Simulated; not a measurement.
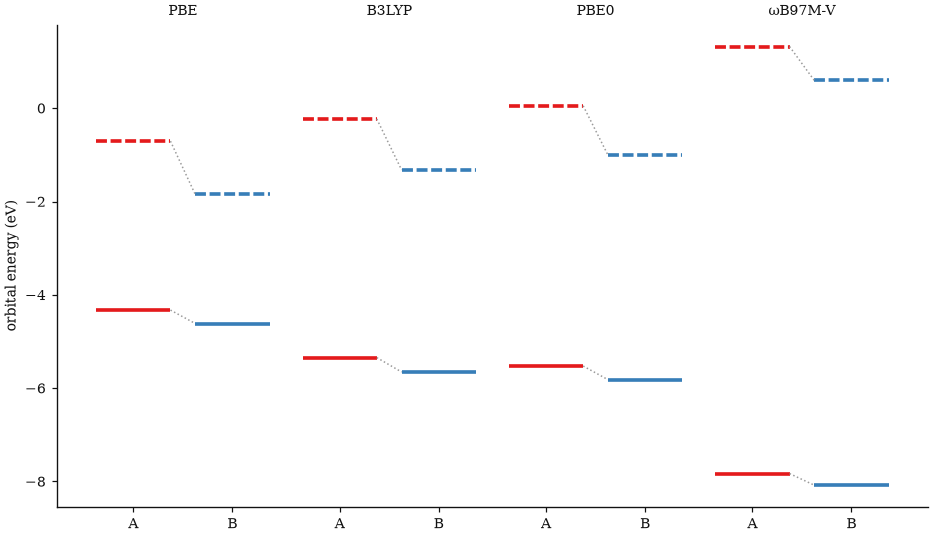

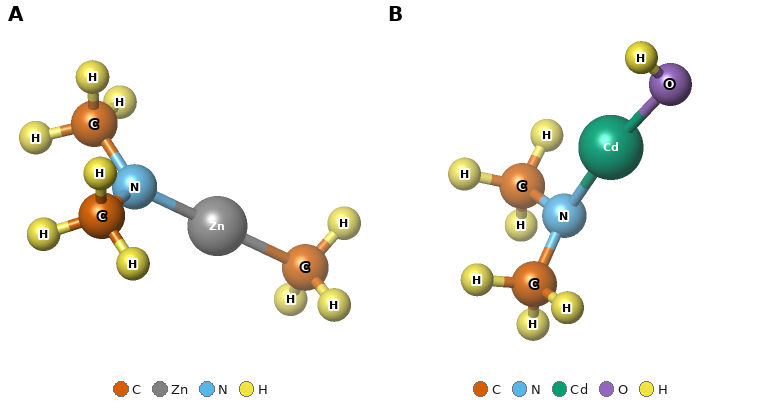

One change: A, C₃H₉NZn (SMILES [CH3][Zn][N](C)C), becomes B, C₂H₇CdNO (SMILES C[N](C)[Cd][OH]). CH₃Zn (bound through Zn) on N is replaced by CdHO (bound through Cd). HOMO (solid) and LUMO (dashed) computed in def2-TZVPP at PBE0-D4/def2-TZVP geometries, both minima by their frequencies, gas phase. Empty levels above zero depend strongly on the basis.

What does the change do to HOMO and LUMO?

Answer. PBE: the HOMO falls by 0.29 eV, the LUMO falls by 1.14 eV, and the separation goes from 3.62 to 2.77 eV. B3LYP: the HOMO falls by 0.31 eV, the LUMO falls by 1.09 eV, and the separation goes from 5.11 to 4.33 eV. PBE0: the HOMO falls by 0.29 eV, the LUMO falls by 1.06 eV, and the separation goes from 5.58 to 4.81 eV. ωB97M-V: the HOMO falls by 0.25 eV, the LUMO falls by 0.73 eV, and the separation goes from 9.15 to 8.67 eV.

Do the functionals agree on the effect?

Answer. They agree on the direction for both levels; the HOMO shift lies between −0.31 and −0.25 eV and the LUMO shift between −1.14 and −0.73 eV, while the separations themselves differ by up to 5.9 eV between functionals.

Caveats: core potentials past krypton; one conformer of each flexible molecule.
